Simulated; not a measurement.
Ti2C: geometry relaxation (part 1 of 2)

- system: Ti2C (Pmmn, 6 atoms in the cell)
- method: DFT PBE, scalar-relativistic, plane waves, PAW, no spin polarisation

The structure was made by a generator, so it may or may not be a known phase.

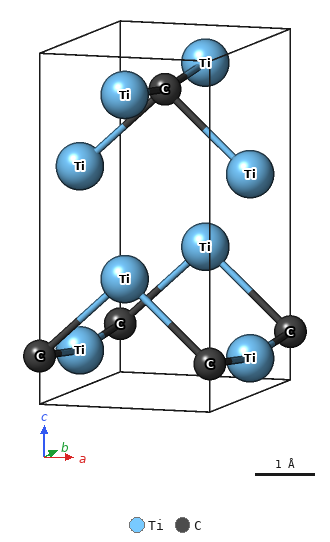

Fig. 1: The starting structure (ball-and-stick view of the cell of the calculation, seen slightly off an axis).

Summary

- outcome: converged
- space group (tolerance 0.01 Å): Pmmn (59)
- electrons treated: 56
- free energy: −10504.4239 eV
- Fermi energy: 13.117 eV
- gap on the k-point mesh: none (metallic)
- pressure: 0.00 GPa
- final volume: 79.80 Å³
- largest force (length of the vector) at the end: under 0.001 eV/Å
- final cell: a = 3.076 Å, b = 4.278 Å, c = 6.063 Å, α = 90.00°, β = 90.00°, γ = 90.00°
- hardware: 4 threads of Arm Neoverse V2, 24 GiB of memory available, shared host
- wall time: 55 s (CPU time 3.6 min)
- peak memory: 0.66 GiB

The input
```yaml
crystal:
  lattice:
    - [3.0764601, 0.0, 0.0]
    - [0.0, 4.2747511, 0.0]
    - [0.0, 0.0, 6.0594261]
  atoms:
    - { symbol: Ti, position: [0.0, 0.5, 0.632134] }
    - { symbol: Ti, position: [0.0, 0.5, 0.107439] }
    - { symbol: Ti, position: [0.5, 0.0, 0.367866] }
    - { symbol: Ti, position: [0.5, 0.0, 0.892561] }
    - { symbol: C, position: [0.5, 0.5, 0.862716] }
    - { symbol: C, position: [0.0, 0.0, 0.137284] }
basis:
  ecutwfc: 420
kpoints:
  mp_grid: { grid: [12, 10, 6] }
hamiltonian:
  xc: pbe
scf:
  occupations: { method: fermi_dirac, width: 0.15 }
output:
  forces: true
  stress: true
  eigenvalues: true
  write_density: true
  write_potential: true
  elf: true
  volumetric_format: npy
relax:
  adjacent_minimum: "off"
  f_tol: 0.001
  max_steps: 60
  cell: { stress_tol: 0.01 }
```

Command:
```bash
dft run input.yaml --threads 4 --pin off --max-ram 8192MiB --backend cpu --events-out ev --progress --plain --runs-dir out
```

What the program printed
```
band count auto-derived: 35 (N_el = 56.0; filled up to band 28; 34 by the electrons, moments and atoms)
Engine: dft, aarch64-unknown-linux-gnu
Pseudopotentials: kind: paw
Pseudopotential: Ti, paw, valence charge 12, recommended cutoff 420 eV (normal), Ti.paw
Pseudopotential: C, paw, valence charge 4, recommended cutoff 420 eV (normal), C.paw
Functional definition: PBE
  parameter kappa = 0.804
  parameter beta = 0.06672455060314922
  exchange = pbe_x(kappa = kappa, mu = beta*pi^2/3)
  correlation = pbe_c(beta = beta)
Crystal: 6 atoms, lattice volume = 79.688 Å³
Basis set: ecut = 420 eV, 1553 PW (Γ), exchange–correlation on 48×60×90 points (8 copies of the dense FFT grid, shifted against one another)
Bands: 35, of which v1, the nominal top of the filled ones, is band 28 counted from 1 (27 counted from 0)
Symmetry: 8 space group operations
Space group: Pmmn (ITA 59), of the structure as read, at distance tolerance 4.3e-5 Å
k-points: 168 of 720
Non-local potential: Ti, projectors of the file, l = 0: 3, l = 1: 2, l = 2: 3, l = 3: 1
Non-local potential: C, projectors of the file, l = 0: 2, l = 1: 2, l = 2: 1
PAW form: soft (Blöchl's): semilocal exchange-correlation on the pseudo side does not see the compensation charge
PAW one-centre angular grid: Ti, 590 points (default); XC on 64 Gauss nodes
PAW one-centre angular grid: C, 110 points (default); XC on 64 Gauss nodes
Initial density: superposition of atomic densities (neutral atoms: chi_scale 0, normalization atom), corrected by the library's trained network
Initial wavefunctions: pseudopotential atomic-orbital guess
Functional: x = pbe(κ = 0.804, μ = 0.2195149727645171), c = pbe(β = 0.06672455060314922)
SCF iter   1: F=—  HF=-10504.435465 eV  |F-HF|=—  |Δ(HF+E_count)|=         —  Δρ=7.49e-3  dr2=1.32e-1  ethr=1.77e-3  ⟨swp⟩=4.3  Hψ=22358  notcnv=0
preconditioner: auto → Kerker (q_TF=auto, 2.573 Å⁻¹)  [metal: Δε(μ)=0.003 eV  Ē_g=5.140 eV  σ=0.150 eV  W_gap=0.00  n_scr=24 (ndim 8)  ℏωp=20.4 eV  f_vac=0.000  D(μ)=3.97/eV (n_scr^D=38)]
SCF iter   2: F=—  HF=-10504.426256 eV  |F-HF|=—  |Δ(HF+E_count)|=   9.21e-3  Δρ=3.37e-3  dr2=3.15e-2  ethr=2.36e-4  ⟨swp⟩=1.0  Hψ=7224  notcnv=0
SCF iter   3: F=—  HF=-10504.423643 eV  |F-HF|=—  |Δ(HF+E_count)|=   2.61e-3  Δρ=6.16e-4  dr2=6.79e-4  ethr=5.63e-5  ⟨swp⟩=1.5  Hψ=6028  notcnv=0
SCF iter   4: F=—  HF=-10504.423550 eV  |F-HF|=—  |Δ(HF+E_count)|=   9.26e-5  Δρ=2.94e-4  dr2=9.52e-5  ethr=1.21e-6  ⟨swp⟩=2.0  Hψ=7785  notcnv=0
SCF iter   5: F=—  HF=-10504.423468 eV  |F-HF|=—  |Δ(HF+E_count)|=   8.29e-5  Δρ=7.40e-5  dr2=5.20e-6  ethr=1.70e-7  ⟨swp⟩=2.1  Hψ=8243  notcnv=0
SCF iter   6: F=—  HF=-10504.423467 eV  |F-HF|=—  |Δ(HF+E_count)|=   6.11e-7  Δρ=1.91e-5  dr2=4.07e-7  ethr=9.29e-9  ⟨swp⟩=2.1  Hψ=7935  notcnv=0
SCF iter   7: F=-10504.423467 eV  HF=-10504.423467 eV  |F-HF|=8.29e-9  |Δ(HF+E_count)|=   3.48e-8  Δρ=4.43e-6  dr2=2.10e-8  ethr=1.79e-10  ⟨swp⟩=8.6  Hψ=35750  notcnv=0
SCF 1 converged in 7 iterations: F = -10504.423467 eV  dr2 = 2.10e-8
  greatest PAW one-centre occupation: 0.999 electrons in one spin orbital (limit 2), on the Ti atom at site 3 (counted from 0), in its partial waves of l = 0
relax step   1: F+E_penalty+E_count = -10504.42346694 eV  Δ(F+E_penalty+E_count) = +0.000e0 eV  max|allowed force component| = 6.043e-2 eV/Å  Δτ_max = 0.0000 Å  P = +0.375 GPa  Ω = 79.688 Å³  (7 SCF iters, dr2 threshold 1.00e-7 eV, accepted)
Crystal: 6 atoms, lattice volume = 79.792 Å³
Initial density: handed on by an earlier stage of this run
Initial wavefunctions: those handed on with the density
iter 1 solved again at ethr=2.70e-6 eV; its pass at ethr=3.10e-3 eV (dr2=1.51e-3 eV) is discarded
SCF iter   1: F=—  HF=-10504.423906 eV  |F-HF|=—  |Δ(HF+E_count)|=         —  Δρ=7.19e-4  dr2=1.46e-3  ethr=2.70e-6  ⟨swp⟩=1.1  Hψ=24714  notcnv=0
preconditioner: auto → Kerker (q_TF=auto, 2.572 Å⁻¹)  [metal: Δε(μ)=0.017 eV  Ē_g=5.109 eV  σ=0.150 eV  W_gap=0.03  n_scr=24 (ndim 8)  ℏωp=20.4 eV  f_vac=0.000  D(μ)=4.09/eV (n_scr^D=38)]
SCF iter   2: F=—  HF=-10504.423796 eV  |F-HF|=—  |Δ(HF+E_count)|=   1.10e-4  Δρ=2.97e-4  dr2=3.44e-4  ethr=2.61e-6  ⟨swp⟩=1.0  Hψ=5888  notcnv=0
SCF iter   3: F=—  HF=-10504.423690 eV  |F-HF|=—  |Δ(HF+E_count)|=   1.06e-4  Δρ=7.22e-5  dr2=1.73e-5  ethr=6.14e-7  ⟨swp⟩=1.4  Hψ=5993  notcnv=0
SCF iter   4: F=—  HF=-10504.423687 eV  |F-HF|=—  |Δ(HF+E_count)|=   3.05e-6  Δρ=3.33e-5  dr2=1.62e-6  ethr=3.09e-8  ⟨swp⟩=2.0  Hψ=7559  notcnv=0
iter 5 did not close the SCF: its close was put off for the readings that it lacked (scf_convergence_deferred on its scf_iter line)
SCF iter   5: F=-10504.423687 eV  HF=-10504.423687 eV  |F-HF|=3.50e-8  |Δ(HF+E_count)|=   4.73e-7  Δρ=7.65e-6  dr2=6.87e-8  ethr=2.89e-9  ⟨swp⟩=2.0  Hψ=7818  notcnv=0
SCF iter   6: F=-10504.423687 eV  HF=-10504.423687 eV  |F-HF|=1.65e-9  |Δ(HF+E_count)|=   1.19e-8  Δρ=1.91e-6  dr2=3.56e-9  ethr=1.23e-10  ⟨swp⟩=5.3  Hψ=32308  notcnv=0
SCF 2 converged in 6 iterations: F = -10504.423687 eV  dr2 = 3.56e-9
relax step   2: F+E_penalty+E_count = -10504.42368661 eV  Δ(F+E_penalty+E_count) = -2.197e-4 eV  max|allowed force component| = 3.022e-2 eV/Å  Δτ_max = 0.0023 Å  P = +0.044 GPa  Ω = 79.792 Å³  energy of the carried Pulay correction = -9.165e-5 eV  (6 SCF iters, dr2 threshold 6.00e-7 eV, accepted)
Crystal: 6 atoms, lattice volume = 79.816 Å³
iter 1 solved again at ethr=6.85e-8 eV; its pass at ethr=3.10e-3 eV (dr2=3.84e-5 eV) is discarded
SCF iter   1: F=—  HF=-10504.423820 eV  |F-HF|=—  |Δ(HF+E_count)|=         —  Δρ=1.93e-4  dr2=3.88e-5  ethr=6.85e-8  ⟨swp⟩=2.0  Hψ=29615  notcnv=0
preconditioner: auto → Kerker (q_TF=auto, 2.572 Å⁻¹)  [metal: Δε(μ)=0.014 eV  Ē_g=5.112 eV  σ=0.150 eV  W_gap=0.02  n_scr=24 (ndim 8)  ℏωp=20.4 eV  f_vac=0.000  D(μ)=4.09/eV (n_scr^D=38)]
SCF iter   2: F=—  HF=-10504.423751 eV  |F-HF|=—  |Δ(HF+E_count)|=   6.96e-5  Δρ=8.90e-5  dr2=8.10e-6  ethr=6.85e-8  ⟨swp⟩=2.0  Hψ=7155  notcnv=0
SCF iter   3: F=—  HF=-10504.423749 eV  |F-HF|=—  |Δ(HF+E_count)|=   2.16e-6  Δρ=2.32e-5  dr2=6.81e-7  ethr=1.45e-8  ⟨swp⟩=2.0  Hψ=7735  notcnv=0
iter 4 did not close the SCF: its close was put off for the readings that it lacked (scf_convergence_deferred on its scf_iter line)
SCF iter   4: F=-10504.423749 eV  HF=-10504.423749 eV  |F-HF|=3.58e-8  |Δ(HF+E_count)|=   1.74e-7  Δρ=7.64e-6  dr2=6.40e-8  ethr=1.22e-9  ⟨swp⟩=2.0  Hψ=7885  notcnv=0
iter 5 did not close the SCF: its close was put off for the readings that it lacked (scf_convergence_deferred on its scf_iter line)
SCF iter   5: F=-10504.423749 eV  HF=-10504.423749 eV  |F-HF|=3.63e-9  |Δ(HF+E_count)|=   1.39e-8  Δρ=2.19e-6  dr2=5.30e-9  ethr=1.14e-10  ⟨swp⟩=2.1  Hψ=7998  notcnv=0
SCF iter   6: F=-10504.423749 eV  HF=-10504.423749 eV  |F-HF|=9.64e-11  |Δ(HF+E_count)|=  9.31e-10  Δρ=4.97e-7  dr2=1.91e-10  ethr=9.46e-12  ⟨swp⟩=3.9  Hψ=29783  notcnv=0
SCF 3 converged in 6 iterations: F = -10504.423749 eV  dr2 = 1.91e-10
relax step   3: F+E_penalty+E_count = -10504.42374853 eV  Δ(F+E_penalty+E_count) = -6.192e-5 eV  max|allowed force component| = 1.514e-2 eV/Å  Δτ_max = 0.0010 Å  P = -0.036 GPa  Ω = 79.816 Å³  energy of the carried Pulay correction = -1.120e-4 eV  (6 SCF iters, dr2 threshold 8.59e-8 eV, accepted)
Crystal: 6 atoms, lattice volume = 79.820 Å³
iter 1 solved again at ethr=8.48e-8 eV; its pass at ethr=3.10e-3 eV (dr2=4.75e-5 eV) is discarded
SCF iter   1: F=—  HF=-10504.423829 eV  |F-HF|=—  |Δ(HF+E_count)|=         —  Δρ=1.50e-4  dr2=4.88e-5  ethr=8.48e-8  ⟨swp⟩=1.2  Hψ=24786  notcnv=0
preconditioner: auto → Kerker (q_TF=auto, 2.572 Å⁻¹)  [metal: Δε(μ)=0.015 eV  Ē_g=5.113 eV  σ=0.150 eV  W_gap=0.03  n_scr=24 (ndim 8)  ℏωp=20.4 eV  f_vac=0.000  D(μ)=4.09/eV (n_scr^D=38)]
SCF iter   2: F=—  HF=-10504.423768 eV  |F-HF|=—  |Δ(HF+E_count)|=   6.08e-5  Δρ=7.53e-5  dr2=1.28e-5  ethr=8.48e-8  ⟨swp⟩=1.0  Hψ=5880  notcnv=0
SCF iter   3: F=—  HF=-10504.423760 eV  |F-HF|=—  |Δ(HF+E_count)|=   7.92e-6  Δρ=1.25e-5  dr2=2.13e-7  ethr=2.28e-8  ⟨swp⟩=2.1  Hψ=7416  notcnv=0
SCF iter   4: F=—  HF=-10504.423760 eV  |F-HF|=—  |Δ(HF+E_count)|=   4.32e-8  Δρ=5.45e-6  dr2=2.75e-8  ethr=3.80e-10  ⟨swp⟩=2.0  Hψ=7974  notcnv=0
iter 5 did not close the SCF: its close was put off for the readings that it lacked (scf_convergence_deferred on its scf_iter line)
SCF iter   5: F=-10504.423760 eV  HF=-10504.423760 eV  |F-HF|=1.24e-9  |Δ(HF+E_count)|=   6.67e-9  Δρ=1.45e-6  dr2=2.17e-9  ethr=4.91e-11  ⟨swp⟩=2.1  Hψ=8282  notcnv=0
SCF iter   6: F=-10504.423760 eV  HF=-10504.423760 eV  |F-HF|=6.55e-11  |Δ(HF+E_count)|=  3.91e-10  Δρ=3.72e-7  dr2=1.34e-10  ethr=3.88e-12  ⟨swp⟩=4.1  Hψ=28923  notcnv=0
SCF 4 converged in 6 iterations: F = -10504.423760 eV  dr2 = 1.34e-10
relax step   4: F+E_penalty+E_count = -10504.42376024 eV  Δ(F+E_penalty+E_count) = -1.171e-5 eV  max|allowed force component| = 4.829e-3 eV/Å  Δτ_max = 0.0009 Å  P = -0.024 GPa  Ω = 79.820 Å³  energy of the carried Pulay correction = -1.155e-4 eV  (6 SCF iters, dr2 threshold 1.43e-8 eV, accepted)
Crystal: 6 atoms, lattice volume = 79.810 Å³
iter 1 solved again at ethr=7.23e-9 eV; its pass at ethr=3.10e-3 eV (dr2=4.05e-6 eV) is discarded
SCF iter   1: F=—  HF=-10504.423836 eV  |F-HF|=—  |Δ(HF+E_count)|=         —  Δρ=4.71e-5  dr2=4.02e-6  ethr=7.23e-9  ⟨swp⟩=2.4  Hψ=26693  notcnv=0
SCF iter   2: F=—  HF=-10504.423773 eV  |F-HF|=—  |Δ(HF+E_count)|=   6.27e-5  Δρ=2.35e-5  dr2=1.12e-6  ethr=7.18e-9  ⟨swp⟩=1.8  Hψ=6726  notcnv=0
SCF iter   3: F=—  HF=-10504.423773 eV  |F-HF|=—  |Δ(HF+E_count)|=   1.28e-7  Δρ=6.70e-6  dr2=5.66e-8  ethr=2.01e-9  ⟨swp⟩=2.1  Hψ=6681  notcnv=0
SCF iter   4: F=—  HF=-10504.423773 eV  |F-HF|=—  |Δ(HF+E_count)|=   1.28e-8  Δρ=2.40e-6  dr2=8.76e-9  ethr=1.01e-10  ⟨swp⟩=2.0  Hψ=8016  notcnv=0
iter 5 did not close the SCF: its close was put off for the readings that it lacked (scf_convergence_deferred on its scf_iter line)
SCF iter   5: F=-10504.423773 eV  HF=-10504.423773 eV  |F-HF|=1.49e-10  |Δ(HF+E_count)|=   2.01e-9  Δρ=6.54e-7  dr2=3.66e-10  ethr=1.56e-11  ⟨swp⟩=2.0  Hψ=7697  notcnv=0
SCF iter   6: F=-10504.423773 eV  HF=-10504.423773 eV  |F-HF|=1.46e-11  |Δ(HF+E_count)|=  5.09e-11  Δρ=1.89e-7  dr2=3.13e-11  ethr=1.00e-12  ⟨swp⟩=4.1  Hψ=26164  notcnv=0
SCF 5 converged in 6 iterations: F = -10504.423773 eV  dr2 = 3.13e-11
relax step   5: F+E_penalty+E_count = -10504.42377299 eV  Δ(F+E_penalty+E_count) = -1.275e-5 eV  max|allowed force component| = 1.736e-3 eV/Å  Δτ_max = 0.0004 Å  P = -0.013 GPa  Ω = 79.810 Å³  energy of the carried Pulay correction = -1.067e-4 eV  (6 SCF iters, dr2 threshold 1.95e-9 eV, accepted)
Crystal: 6 atoms, lattice volume = 79.795 Å³
iter 1 solved again at ethr=7.85e-9 eV; its pass at ethr=3.10e-3 eV (dr2=4.40e-6 eV) is discarded
SCF iter   1: F=—  HF=-10504.423850 eV  |F-HF|=—  |Δ(HF+E_count)|=         —  Δρ=4.28e-5  dr2=4.32e-6  ethr=7.85e-9  ⟨swp⟩=2.5  Hψ=29048  notcnv=0
preconditioner: auto → Kerker (q_TF=auto, 2.572 Å⁻¹)  [metal: Δε(μ)=0.015 eV  Ē_g=5.113 eV  σ=0.150 eV  W_gap=0.02  n_scr=24 (ndim 8)  ℏωp=20.4 eV  f_vac=0.000  D(μ)=4.09/eV (n_scr^D=38)]
SCF iter   2: F=—  HF=-10504.423787 eV  |F-HF|=—  |Δ(HF+E_count)|=   6.30e-5  Δρ=1.98e-5  dr2=1.20e-6  ethr=7.71e-9  ⟨swp⟩=1.9  Hψ=6828  notcnv=0
SCF iter   3: F=—  HF=-10504.423787 eV  |F-HF|=—  |Δ(HF+E_count)|=   1.22e-7  Δρ=6.44e-6  dr2=6.33e-8  ethr=2.14e-9  ⟨swp⟩=1.5  Hψ=6079  notcnv=0
SCF iter   4: F=—  HF=-10504.423787 eV  |F-HF|=—  |Δ(HF+E_count)|=   1.35e-8  Δρ=2.24e-6  dr2=8.73e-9  ethr=1.13e-10  ⟨swp⟩=2.0  Hψ=7858  notcnv=0
iter 5 did not close the SCF: its close was put off for the readings that it lacked (scf_convergence_deferred on its scf_iter line)
SCF iter   5: F=-10504.423787 eV  HF=-10504.423787 eV  |F-HF|=2.27e-10  |Δ(HF+E_count)|=   1.90e-9  Δρ=6.48e-7  dr2=4.27e-10  ethr=1.56e-11  ⟨swp⟩=2.0  Hψ=7651  notcnv=0
SCF iter   6: F=-10504.423787 eV  HF=-10504.423787 eV  |F-HF|=1.27e-11  |Δ(HF+E_count)|=  7.46e-11  Δρ=1.55e-7  dr2=2.24e-11  ethr=1.00e-12  ⟨swp⟩=4.1  Hψ=25846  notcnv=0
SCF 6 converged in 6 iterations: F = -10504.423787 eV  dr2 = 2.24e-11
relax step   6: F+E_penalty+E_count = -10504.42378661 eV  Δ(F+E_penalty+E_count) = -1.362e-5 eV  max|allowed force component| = 1.144e-3 eV/Å  Δτ_max = 0.0004 Å  P = +0.006 GPa  Ω = 79.795 Å³  energy of the carried Pulay correction = -9.363e-5 eV  (6 SCF iters, dr2 threshold 6.18e-10 eV, accepted)
Crystal: 6 atoms, lattice volume = 79.799 Å³
iter 1 solved again at ethr=8.64e-10 eV; its pass at ethr=3.10e-3 eV (dr2=4.84e-7 eV) is discarded
SCF iter   1: F=—  HF=-10504.423845 eV  |F-HF|=—  |Δ(HF+E_count)|=         —  Δρ=1.50e-5  dr2=4.71e-7  ethr=8.64e-10  ⟨swp⟩=2.7  Hψ=28789  notcnv=0
SCF iter   2: F=—  HF=-10504.423783 eV  |F-HF|=—  |Δ(HF+E_count)|=   6.27e-5  Δρ=7.77e-6  dr2=1.47e-7  ethr=8.42e-10  ⟨swp⟩=2.0  Hψ=10109  notcnv=0
SCF iter   3: F=—  HF=-10504.423783 eV  |F-HF|=—  |Δ(HF+E_count)|=   1.41e-8  Δρ=2.13e-6  dr2=5.34e-9  ethr=2.63e-10  ⟨swp⟩=2.0  Hψ=6413  notcnv=0
SCF iter   4: F=—  HF=-10504.423783 eV  |F-HF|=—  |Δ(HF+E_count)|=  6.49e-10  Δρ=8.43e-7  dr2=6.50e-10  ethr=9.54e-12  ⟨swp⟩=2.0  Hψ=7834  notcnv=0
SCF iter   5: F=—  HF=-10504.423783 eV  |F-HF|=—  |Δ(HF+E_count)|=  5.28e-11  Δρ=3.36e-7  dr2=1.19e-10  ethr=1.16e-12  ⟨swp⟩=2.1  Hψ=7980  notcnv=0
SCF iter   6: F=-10504.423783 eV  HF=-10504.423783 eV  |F-HF|=0.00e0  |Δ(HF+E_count)|=  2.00e-11  Δρ=7.21e-8  dr2=4.35e-12  ethr=1.00e-12  ⟨swp⟩=5.3  Hψ=23571  notcnv=0
SCF 7 converged in 6 iterations: F = -10504.423783 eV  dr2 = 4.35e-12
relax step   7: F+E_penalty+E_count = -10504.42378268 eV  Δ(F+E_penalty+E_count) = +3.925e-6 eV  max|allowed force component| = 2.337e-5 eV/Å  Δτ_max = 0.0002 Å  P = +0.000 GPa  Ω = 79.799 Å³  energy of the carried Pulay correction = -9.784e-5 eV  (6 SCF iters, dr2 threshold 8.19e-11 eV, accepted)
Initial wavefunctions: pseudopotential atomic-orbital guess (no wavefunctions were taken with the density)
iter 1 solved again at ethr=3.65e-8 eV; its pass at ethr=3.10e-3 eV (dr2=2.04e-5 eV) is discarded
```
